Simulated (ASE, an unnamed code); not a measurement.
## Relaxing hcp Zr, an end member of the Hf–Zr series (288 atoms)

Aim: bring hcp Zr, an end member of the Hf–Zr series (288 atoms) to a nearby minimum of the energy and see what moves.

Calculated with the unnamed code; Kohn-Sham DFT, revPBE, PAW (set soft_2), localised support functions (medium).

## 1. The structure

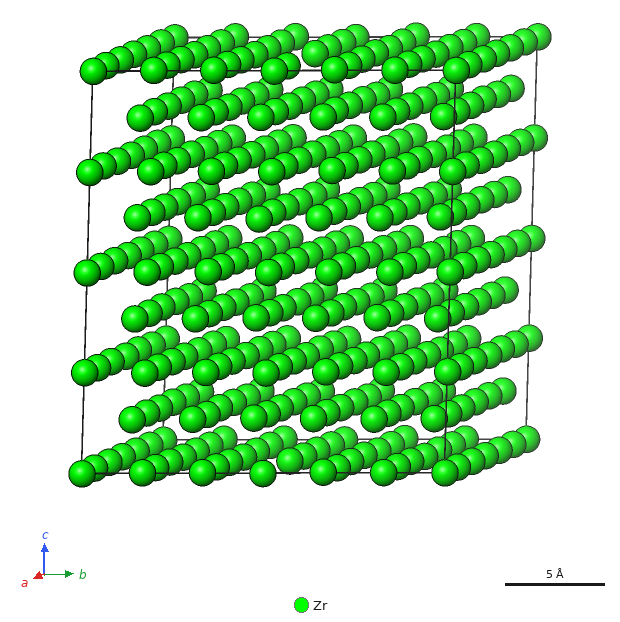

The starting structure, seen slightly off an axis (zirconium green). Some periodic images of atoms are drawn too.

The cell holds 288 atoms: 288 Zr. Its edges and angles: a = 19.392 Å, b = 19.392 Å, c = 20.588 Å, α = 90.0°, β = 90.0°, γ = 120.0°. It derives from Zr. Hcp Hf, 6 x 6 x 4 conventional cells, 288 of 288 Hf sites given to Zr at random (x = 1.000), lattice by Vegard's rule (a = 3.232 Å, c = 5.147 Å); not relaxed, displaced by a Gaussian of 0.02 Å.

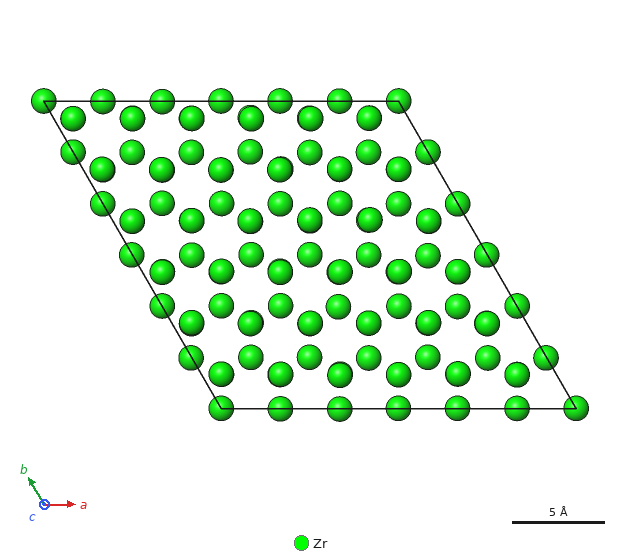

A slice 6 Å thick through the middle of the cell.

Before any run, some limits are plain. The Brillouin zone is sampled at Γ only, in a cell whose shortest periodic width is 17 Å.

## 2. Relaxation

With the cell held, the atoms are moved downhill towards a nearby minimum.

The input, input.yaml:

```yaml
crystal:
  lattice:
    - [19.392, 0.0, 0.0]
    - [-9.696, 16.79396, 0.0]
    - [0.0, 0.0, 20.588]
  atoms:
    - { symbol: Zr, position: [0.00054, 0.00197, 0.99927] }
    - { symbol: Zr, position: [0.05582, 0.11217, 0.12355] }
    - { symbol: Zr, position: [0.00041, 0.00148, 0.25047] }
    - { symbol: Zr, position: [0.05673, 0.11156, 0.3743] }
    [... 278 atom lines left out ...]
    - { symbol: Zr, position: [0.83484, 0.83464, 0.24958] }
    - { symbol: Zr, position: [0.88988, 0.9452, 0.37338] }
    - { symbol: Zr, position: [0.83196, 0.83372, 0.50054] }
    - { symbol: Zr, position: [0.8891, 0.94458, 0.62609] }
    - { symbol: Zr, position: [0.83354, 0.83579, 0.74892] }
    - { symbol: Zr, position: [0.8905, 0.94574, 0.8757] }
kpoints:
  mp_grid: { grid: [1, 1, 1] }
hamiltonian:
  xc: revpbe
scf:
  occupations: { method: methfessel_paxton, width: 0.15 }
  eigensolver: { kind: { support_functions: { accuracy: medium } } }
  max_iter: 150
output:
  forces: true
relax:
  f_tol: 0.05
  max_steps: 44
```

Started as:

```
dft run input.yaml --threads 32 --pin off --max-ram 143360MiB --backend cuda --events-out ev --progress --plain --runs-dir out
```

It took 34 s on 1 × NVIDIA GB200 with 32 threads of Arm Neoverse V2, shared host; peak memory 2.7 GiB; 87 s of CPU time.

That memory is the host's; the program planned up to 14.6 GiB on the GPU. Forces of this run were stored rounded, and per-atom blocks of the log weren't kept.

The program notes that the band table was not solved further than the SCF left it and it switched symmetry off.

The steps of the relaxation:

| step | energy less that of the first step (eV) | largest force component (eV/Å) |
| --- | --- | --- |
| 1 | 0.0000 | 0.4331 |
| 2 | 0.2015 | 0.5193 |
| 3 | -1.0207 | 0.0521 |
| 4 | -1.0480 | 0.0067 |

Relaxation step 2 was tried and not accepted.

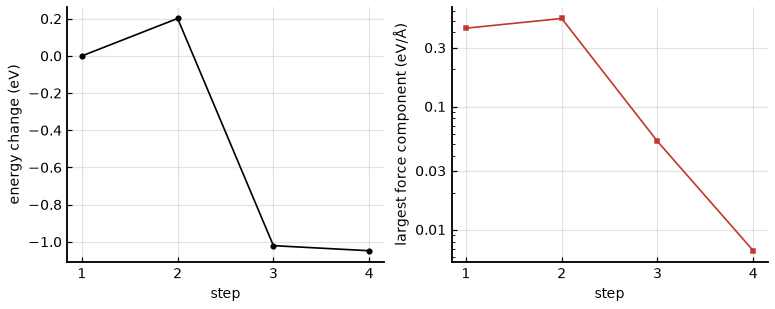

Energy and largest force along the relaxation.

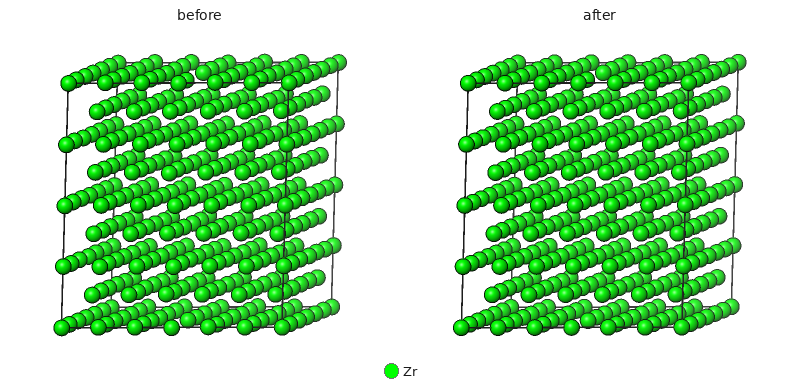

Before and after, at one scale.

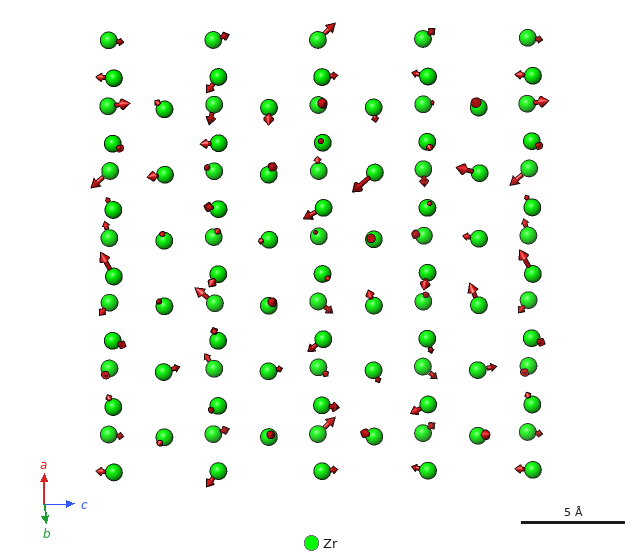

Displacements in the relaxation, exaggerated; the longest in the cell stands for 0.09 Å. Drawn is a slice 4 Å thick, seen along the normal of the ac plane.

The atoms that moved most (Å):

| atom | dx | dy | dz | length |
| --- | --- | --- | --- | --- |
| Zr222 | -0.053 | -0.045 | -0.054 | 0.088 |
| Zr20 | -0.023 | -0.013 | -0.069 | 0.074 |
| Zr165 | 0.054 | 0.040 | 0.027 | 0.073 |
| Zr177 | 0.061 | 0.020 | -0.034 | 0.073 |
| Zr224 | 0.017 | 0.034 | -0.059 | 0.070 |
| Zr88 | 0.017 | 0.037 | 0.055 | 0.068 |
| Zr8 | -0.045 | -0.029 | 0.037 | 0.065 |
| Zr64 | 0.058 | 0.003 | 0.023 | 0.063 |

The relaxation changed the energy by -3.64 meV/atom, and atoms moved by 0.036 Å r.m.s., 0.088 Å at most.

## 3. Structure statistics after relaxation

Density 6.51 g/cm³, 23.28 Å³ an atom.

Pair distribution function in bins of 0.2 Å:

| r (Å) | total |
| --- | --- |
| 3.10 | 5.50 |
| 3.30 | 5.35 |
| 3.50 | 0.00 |
| 3.70 | 0.00 |
| 3.90 | 0.00 |
| 4.10 | 0.00 |
| 4.30 | 0.00 |
| 4.50 | 2.71 |
| 4.70 | 0.00 |
| 4.90 | 0.00 |
| 5.10 | 0.70 |
| 5.30 | 0.00 |
| 5.50 | 5.25 |
| 5.70 | 0.10 |
| 5.90 | 0.00 |
| 6.10 | 3.01 |
| 6.30 | 0.00 |
| 6.50 | 1.32 |
| 6.70 | 0.00 |
| 6.90 | 0.00 |
| 7.10 | 0.03 |
| 7.30 | 2.10 |
| 7.50 | 0.02 |
| 7.70 | 1.90 |
| 7.90 | 1.78 |

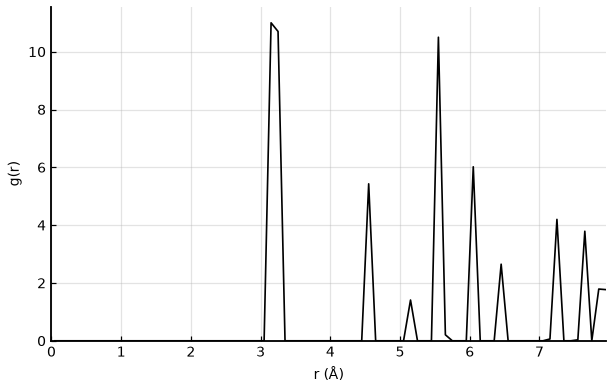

Pair distribution functions.

Bonds by pair of elements; cutoffs follow the first minimum of g(r), held within bounds set by covalent radii, and pairs that aren't listed don't count as bonded:

| pair A-B | cutoff (Å) | bonds | mean length (Å) | spread (Å) | shortest (Å) | B about A | A about B |
| --- | --- | --- | --- | --- | --- | --- | --- |
| Zr-Zr | 3.62 | 1728 | 3.21 | 0.027 | 3.18 | 12 | 12 |

How many atoms have how many bonded neighbours:

| element | mean | 12 |
| --- | --- | --- |
| Zr | 12 | 288 |

With the cutoffs above, all Zr atoms have 12 bonded neighbours.

## 4. Single point at the relaxed geometry

One more single point at the end of the walk gives the fuller output and checks the residual forces.

The input, input.yaml:

```yaml
crystal:
  lattice:
    - [19.392, 0.0, 0.0]
    - [-9.696, 16.79396, 0.0]
    - [0.0, 0.0, 20.588]
  atoms:
    - { symbol: Zr, position: [0.99996, 0.99998, 5.0e-05] }
    - { symbol: Zr, position: [0.05549, 0.11107, 0.12502] }
    - { symbol: Zr, position: [0.99995, 0.99997, 0.24998] }
    - { symbol: Zr, position: [0.05547, 0.11112, 0.37501] }
    [... 278 atom lines left out ...]
    - { symbol: Zr, position: [0.83326, 0.83326, 0.24996] }
    - { symbol: Zr, position: [0.88886, 0.94446, 0.37495] }
    - { symbol: Zr, position: [0.83316, 0.83341, 0.50001] }
    - { symbol: Zr, position: [0.88864, 0.94444, 0.62498] }
    - { symbol: Zr, position: [0.8331, 0.83336, 0.74999] }
    - { symbol: Zr, position: [0.88877, 0.94435, 0.87503] }
kpoints:
  mp_grid: { grid: [1, 1, 1] }
hamiltonian:
  xc: revpbe
scf:
  occupations: { method: methfessel_paxton, width: 0.15 }
  eigensolver: { kind: { support_functions: { accuracy: medium } } }
  max_iter: 150
output:
  forces: true
  stress: true
  populations: true
  dos:
    method: { smearing: { sigma: 0.08 } }
    de: 0.1
    projected: { site_lists: { Zr: [Zr] } }
  eigenvalues: true
  write_density: true
  write_potential: true
  volumetric_format: npy
```

The job ended after 19 s (1 × NVIDIA GB200 with 32 threads; peak memory 4.2 GiB; 48 s of CPU time).

That memory is the host's; the program planned up to 14.6 GiB on the GPU.

The run gave:

```
free energy                             : -1206342.9235 eV
free energy per atom                    : -4188.6907 eV/atom
SCF cycles                              : 10
pressure                                : 1.835 GPa
r.m.s. force component                  : 0.00197 eV/Å
longest force                           : 0.00877 eV/Å
Fermi energy                            : 14.13 eV
levels partly filled by over 2 per cent : 38
spilling of the projection              : 0.006094
```

The mean of these charges, 0.073 e, is only the charge that the projection spills.

Löwdin charges by element (they lack the spilled electrons, 0.073 e an atom on average):

| element | coordination | atoms | mean charge (e) | spread | least | most |
| --- | --- | --- | --- | --- | --- | --- |
| Zr | all | 288 | 0.0731 | 1.0e-4 | 0.0729 | 0.0734 |

Density of states as counts of states in windows of 1 eV (from the Fermi level), total and some projections:

| from (eV) | to (eV) | total | Zr d | Zr s |
| --- | --- | --- | --- | --- |
| -14 | -6 | 0.0 | 0.0 | 0.0 |
| -6 | -5 | 13.2 | 0.1 | 12.9 |
| -5 | -4 | 32.0 | 1.3 | 29.8 |
| -4 | -3 | 118.3 | 41.1 | 73.9 |
| -3 | -2 | 330.2 | 260.6 | 63.4 |
| -2 | -1 | 323.0 | 287.2 | 24.8 |

The curve was stored every 0.10 eV, coarse against its broadening of 0.08 eV, so these counts are rough.

The stored curve holds about 1138 of the 3456 electrons; the rest, give or take the few that broadening carries across the Fermi level, lie in deeper levels below its range.

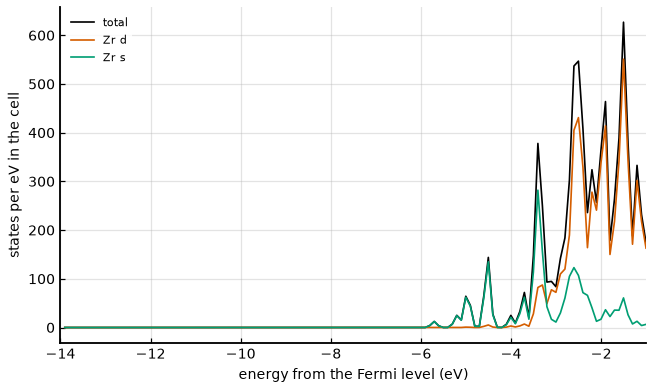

Total and projected density of states, with the broadening of the input.

Not all projections were asked for or kept, so they needn't add up to the total.

The levels nearest the highest filled one (over half full), pooled over k-points and spins:

| level less the highest filled one (eV) | occupation |
| --- | --- |
| -0.0619 | 1.82 |
| -0.0618 | 1.82 |
| -0.0617 | 1.82 |
| -0.0616 | 1.82 |
| -2.0e-4 | 1.28 |
| 0 | 1.28 |
| 0.0495 | 0.733 |
| 0.0496 | 0.732 |
| 0.0517 | 0.709 |
| 0.0518 | 0.708 |
| 0.0527 | 0.699 |
| 0.0528 | 0.698 |

Löwdin charges run from +0.07 to +0.07 e, about a mean that is the spilled charge alone. Among metals such projection charges depend strongly on the orbitals used and are no measure of ionicity.

## 5. What came out

| Item | Value |
| --- | --- |
| energy change in the relaxation | -3.639 meV/atom |
| r.m.s. displacement | 0.036 Å |
| largest displacement | 0.088 Å |
| free energy per atom | -4188.6907 eV/atom |
| density | 6.507 g/cm³ |
| pressure | 1.835 GPa |
| r.m.s. force component | 0.00197 eV/Å |
| wall time of the 2 DFT runs | 53 s |

Relaxation lowers the energy by 3.64 meV/atom and moves atoms by 0.036 Å r.m.s. By the final cutoffs no bond was broken or made. The r.m.s. move is of the size of the random displacements put into the start (0.035 Å r.m.s. in three dimensions). First to last step the energy falls by 1.048 eV; the largest move, 0.09 Å, is that of Zr222. With the cutoffs above, all Zr atoms have 12 bonded neighbours. 38 levels are partly filled, by over 2 % (at Γ alone), as in a metal.

Caveats: The pressure of 1.8 GPa shows the cell to be compressed for this functional.

[Logs are printed without paths, hosts, clocks, repeated set-up lines and the standing remarks that a program may print on its own settings, such as how far it seeks lower states.]

[Hosts, paths, dates, database ids (printed as entryN), source tags and the programs' standing remarks are cut or masked in the printed files.]
